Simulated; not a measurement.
## Single-point calculation of SbPb3P

The run: single-point calculation of SbPb3P (5 atoms in the cell). Method and program: DFT PBE, scalar-relativistic, plane waves, PAW, no spin polarisation.

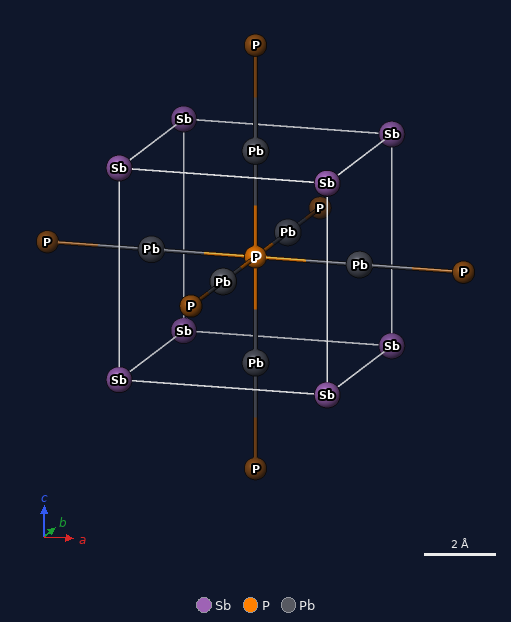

Figure 1. The structure as given in the input (ball-and-stick view of the cell of the calculation, seen slightly off an axis; neighbours outside the cell are drawn fainter).

## Input
```yaml
crystal:
  lattice:
    - [6.17397654, 0.0, 0.0]
    - [0.0, 6.17397654, 0.0]
    - [0.0, 0.0, 6.17397654]
  atoms:
    - { symbol: Sb, position: [0.0, 0.0, 0.0] }
    - { symbol: P, position: [0.5, 0.5, 0.5] }
    - { symbol: Pb, position: [0.5, 0.5, 0.0] }
    - { symbol: Pb, position: [0.5, 0.0, 0.5] }
    - { symbol: Pb, position: [0.0, 0.5, 0.5] }
basis:
  ecutwfc: 420
kpoints:
  mp_grid: { grid: [4, 4, 4] }
hamiltonian:
  xc: pbe
scf:
  occupations: { method: gaussian, width: 0.05 }
output:
  forces: true
  stress: true
  eigenvalues: true
```

Run on 1 thread of Arm Neoverse N1, 98 GiB of memory available, shared host.

Command:
```bash
dft run input.yaml --threads 1 --pin off --max-ram 1228MiB --backend cpu --events-out ev --progress --plain --runs-dir out
```

## What the program printed
```
Engine: dft, aarch64-unknown-linux-gnu
Pseudopotentials: kind: paw
Pseudopotential: Sb, paw, valence charge 15, recommended cutoff 420 eV (normal), Sb.paw
Pseudopotential: P, paw, valence charge 5, recommended cutoff 420 eV (normal), P.paw
Pseudopotential: Pb, paw, valence charge 14, recommended cutoff 420 eV (normal), Pb.paw
Functional definition: PBE
  parameter kappa = 0.804
  parameter beta = 0.06672455060314922
  exchange = pbe_x(kappa = kappa, mu = beta*pi^2/3)
  correlation = pbe_c(beta = beta)
Crystal: 5 atoms, lattice volume = 235.340 Å³
Basis set: ecut = 420 eV, 4625 PW (Γ), exchange–correlation on 90×90×90 points (8 copies of the dense FFT grid, shifted against one another)
Bands: 38, of which v1, the nominal top of the filled ones, is band 31 counted from 1 (30 counted from 0)
Symmetry: 48 space group operations
Space group: Pm-3m (ITA 221), of the structure as read, at distance tolerance 6.2e-5 Å
k-points: 10 of 64
Non-local potential: Sb, projectors of the file, l = 0: 2, l = 1: 2, l = 2: 2, l = 3: 2
Non-local potential: P, projectors of the file, l = 0: 2, l = 1: 2, l = 2: 2
Non-local potential: Pb, projectors of the file, l = 0: 2, l = 1: 2, l = 2: 2, l = 3: 2
PAW form: soft (Blöchl's): semilocal exchange-correlation on the pseudo side does not see the compensation charge
PAW one-centre angular grid: Sb, 590 points (default); XC on 64 Gauss nodes
PAW one-centre angular grid: P, 110 points (default); XC on 64 Gauss nodes
PAW one-centre angular grid: Pb, 590 points (default); XC on 64 Gauss nodes
Initial density: superposition of atomic densities (neutral atoms: chi_scale 0, normalization atom), corrected by the library's trained network
Initial wavefunctions: pseudopotential atomic-orbital guess
Functional: x = pbe(κ = 0.804, μ = 0.2195149727645171), c = pbe(β = 0.06672455060314922)
SCF iter   1: F=—  HF=-42955.992974 eV  |F-HF|=—  |Δ(HF+E_count)|=         —  Δρ=2.84e-3  dr2=7.49e-2  ethr=1.77e-3  ⟨swp⟩=8.3  Hψ=1718  notcnv=0
preconditioner: auto → LDOS  [insulator: Δε(μ)=0.076 eV  Ē_g=13.350 eV  σ=0.050 eV  W_gap=0.67  n_scr=32 (ndim 8)  ℏωp=17.5 eV  f_vac=0.013  D(μ)=2.28/eV (n_scr^D=6)  ε∞_Penn≈2.7  β→1.0]
SCF iter   2: F=—  HF=-42956.145938 eV  |F-HF|=—  |Δ(HF+E_count)|=   1.53e-1  Δρ=9.98e-3  dr2=1.44e0  ethr=1.21e-4  ⟨swp⟩=3.8  Hψ=904  notcnv=0  defer=16
preconditioner: auto → Resta (q_TF=auto, 2.184 Å⁻¹)  ε∞=4.6  [insulator: Δε(μ)=0.096 eV  Ē_g=5.988 eV  σ=0.050 eV  W_gap=0.83  n_scr=32 (ndim 8)  ℏωp=11.4 eV  f_vac=0.005  D(μ)=0.85/eV (n_scr^D=0)  ε∞_Penn≈4.6  β→0.5]
SCF iter   3: F=—  HF=-42955.981130 eV  |F-HF|=—  |Δ(HF+E_count)|=   1.65e-1  Δρ=6.56e-4  dr2=3.74e-3  ethr=1.21e-4  ⟨swp⟩=3.5  Hψ=794  notcnv=0  defer=15
SCF iter   4: F=—  HF=-42955.981144 eV  |F-HF|=—  |Δ(HF+E_count)|=   1.38e-5  Δρ=3.60e-4  dr2=8.06e-4  ethr=6.03e-6  ⟨swp⟩=2.0  Hψ=482  notcnv=0  defer=6
automatic band count: iteration 4 solves 37 bands in place of 38: the levels show a gap, and the empty bands left out lie too high to hold charge; the band table lists the bands solved (type scf.n_extra_bands for more)
SCF iter   5: F=—  HF=-42955.981651 eV  |F-HF|=—  |Δ(HF+E_count)|=   5.07e-4  Δρ=2.36e-4  dr2=6.67e-4  ethr=1.30e-6  ⟨swp⟩=2.1  Hψ=468  notcnv=0  defer=7
SCF iter   6: F=—  HF=-42955.981593 eV  |F-HF|=—  |Δ(HF+E_count)|=   5.78e-5  Δρ=4.74e-5  dr2=2.01e-5  ethr=1.08e-6  ⟨swp⟩=2.0  Hψ=386  notcnv=0  defer=7
SCF iter   7: F=—  HF=-42955.981558 eV  |F-HF|=—  |Δ(HF+E_count)|=   3.58e-5  Δρ=1.50e-5  dr2=1.84e-6  ethr=3.24e-8  ⟨swp⟩=2.4  Hψ=608  notcnv=0  defer=7
SCF iter   8: F=-42955.981558 eV  HF=-42955.981558 eV  |F-HF|=3.72e-8  |Δ(HF+E_count)|=   1.78e-7  Δρ=3.81e-6  dr2=4.95e-8  ethr=1.61e-10  ⟨swp⟩=8.9  Hψ=1760  notcnv=0
SCF 1 converged in 8 iterations: F = -42955.981558 eV  dr2 = 4.95e-8
  greatest PAW one-centre occupation: 0.996 electrons in one spin orbital (limit 2), on the Sb atom at site 0 (counted from 0), in its partial waves of l = 2
```

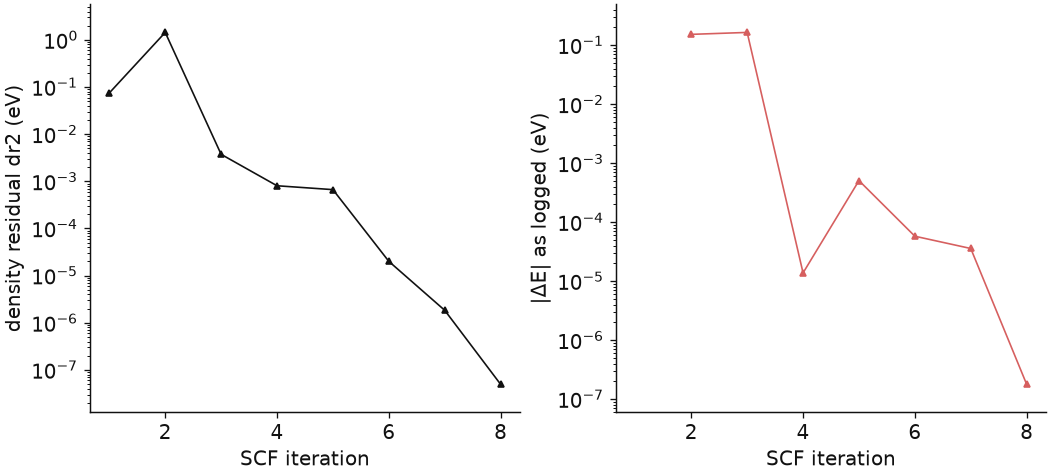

Figure 2. Convergence of the self-consistent field: density residual dr2 and size of the energy change against the SCF iteration. The residual comes down, with one marked jump up, by a factor of about 20, at step 2.

```
SCF converged after 8 iterations
Free energy (F): -42955.981558 eV
Harris-Foulkes:  -42955.981558 eV  (|F-HF|=3.72e-8)
Internal energy: -42955.978647 eV  (E = F + TS)
E sigma→0 (E₀):  -42955.980102 eV
Entropy (-TS):   -0.002911 eV (-0.582 meV/atom)
Fermi energy:    4.417152 eV
--- Per-component energies (eV) ---
  E_band       = -632.181557
  E_kinetic    = 1120.401774
  E_local      = -6235.554713  (includes V_loc(G=0)·N_el)
  E_nonlocal   = 1443.497360
  E_hartree    = 2537.299231
  E_xc         = -851.796739
  E_vxc        = -539.674912  (∫ρ·V_xc dr)
  E_paw        = -36355.041665  (= ΣΔE_a)
  E_vpaw       = -1495.447027  (= ΣTr[D̂ρ^β])
  E_aug_tail   = 0.000142  (compensation charges beyond the density's cutoff)
  E_ewald      = -4614.784038
  E_smearing   = -0.002911  (= −TS)
  E_closure    = -0.000000  (closes the sum)
  Σ components = -42955.981558   (vs F -42955.981558, Δ=0.00e0)
--- Forces (eV/Å), atoms counted from 1 ---
  atom   1  Sb    -0.00000000    -0.00000000    -0.00000000
  atom   2  P      0.00000000     0.00000000     0.00000000
  atom   3  Pb     0.00000000    -0.00000000    -0.00000000
  atom   4  Pb     0.00000000    -0.00000000     0.00000000
  atom   5  Pb     0.00000000    -0.00000000    -0.00000000
  max |Σ_I F_I| component: 7.63e-29 eV/Å
--- Stress (GPa, compression-positive) ---
       -5.771710      -0.000000       0.000000
       -0.000000      -5.771710       0.000000
        0.000000       0.000000      -5.771710
  P = ⅓ Tr σ = -5.7717 GPa (-57.717 kbar)
--- Band table (eV; the first three rows and the last of 10) ---
  k-point 0: bands = ["-24.0848", "-24.0848", "-24.0848", "-24.0848", "-24.0848", "-13.0163", "-13.0163", "-13.0029", "-13.0029", "-13.0029", "-12.9947", "-12.9522", "-12.9491", "-12.9491", "-12.9491", "-12.9064", "-12.9064", "-12.9064", "-12.8983", "-12.8983", "-6.0136", "-3.5893", "-3.4438", "-3.4438", "-2.1160", "1.2943", "1.2943", "1.2943", "3.8178", "3.8178", "3.8178", "5.5543", "5.5543", "5.5543", "6.6955", "6.6955", "6.6955"]
  k-point 1: bands = ["-24.0848", "-24.0848", "-24.0848", "-24.0848", "-24.0848", "-13.0161", "-13.0135", "-13.0028", "-13.0028", "-13.0027", "-12.9973", "-12.9494", "-12.9447", "-12.9431", "-12.9431", "-12.9129", "-12.9129", "-12.9064", "-12.9033", "-12.8983", "-5.8931", "-3.8295", "-3.4513", "-3.4363", "-2.3746", "1.4014", "1.4014", "2.2649", "3.7364", "3.7364", "4.0557", "5.1758", "5.3571", "5.3571", "5.8696", "6.3170", "6.3170"]
  k-point 2: bands = ["-24.0848", "-24.0848", "-24.0848", "-24.0848", "-24.0848", "-13.0160", "-13.0090", "-13.0027", "-13.0027", "-13.0024", "-13.0016", "-12.9496", "-12.9342", "-12.9284", "-12.9284", "-12.9280", "-12.9280", "-12.9112", "-12.9064", "-12.8982", "-5.7359", "-4.1794", "-3.4288", "-3.3335", "-2.6106", "1.5277", "1.5277", "3.5817", "3.5817", "3.8296", "4.1304", "4.8954", "5.4356", "5.4356", "5.4651", "5.8217", "5.8217"]
  k-point 9: bands = ["-24.0848", "-24.0848", "-24.0848", "-24.0848", "-24.0848", "-13.0112", "-13.0107", "-13.0107", "-13.0107", "-12.9985", "-12.9985", "-12.9388", "-12.9388", "-12.9388", "-12.9212", "-12.9212", "-12.9212", "-12.9058", "-12.9058", "-12.9058", "-5.0189", "-3.9427", "-3.9427", "-3.9427", "-3.5049", "2.3766", "2.3766", "2.3766", "4.4390", "4.4390", "4.4390", "5.6437", "6.0153", "6.0153", "6.0153", "6.0432", "6.0432"]
```

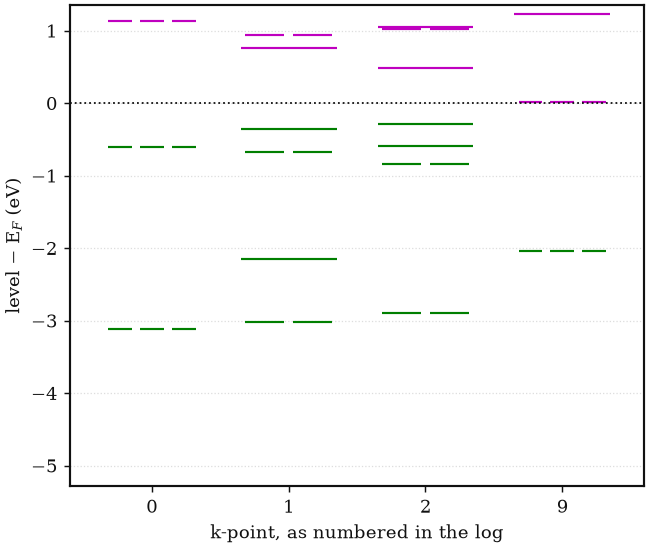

Figure 3. Kohn–Sham levels near the Fermi level (dotted) at the few k-points that the log prints; levels within 0.02 eV of each other stand side by side. The system is metallic on the full mesh.

## Key numbers

| quantity | value |
| --- | --- |
| outcome | converged |
| space group (tolerance 0.01 Å) | Pm-3m (221) |
| electrons treated | 62 |
| free energy | −42955.9816 eV |
| Fermi energy | 4.417 eV |
| gap on the k-point mesh | none (metallic) |
| pressure | −5.77 GPa |
| largest force (length of the vector) | under 0.001 eV/Å |
| wall time | 13 s |
| peak memory | 0.47 GiB |

## Remarks

Spin–orbit coupling is left out, which matters for Pb. The cell is under a tension of 5.8 GPa at this level, so it is not at its equilibrium volume.
